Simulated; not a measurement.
# Sr on Pb(110): the work function

The potential energy of an electron, averaged over planes parallel to the surface, for a clean slab of Pb(110) and one with Sr on its upper face (PBE). Zero is each slab's Fermi level.

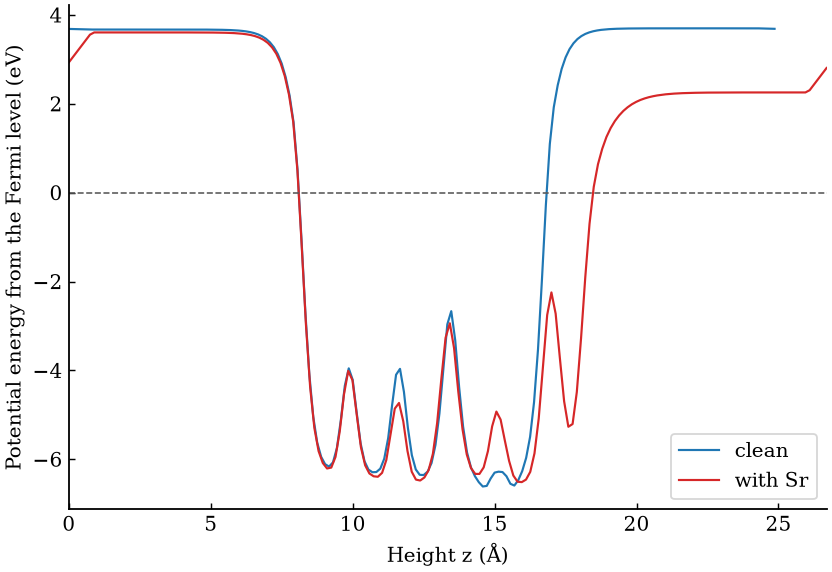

There is one Sr atom to 34.7 Å² of surface. Sr lowers the work function of the covered face from 3.70 to 2.26 eV; the bare lower face of the same slab stays at 3.61 eV. A drop means that the layer carries a dipole with its positive end outwards, of 0.28 e Å for each adsorbate. The slopes at the cell's edges are the counter-step of the dipole correction.

Values given without a source come from calculations.

Run times and hardware (PBE, cutoff 420 eV), all on 4 threads of Arm Neoverse V1, shared host:

| run | formula | atoms | k-mesh | wall time |
| --- | --- | --- | --- | --- |
| relaxation of atoms | Pb | 5 | 6×9×1 | 26 s |
| relaxation of atoms and DOS | SrPb10 | 22 | 3×5×1 | 7.4 min |
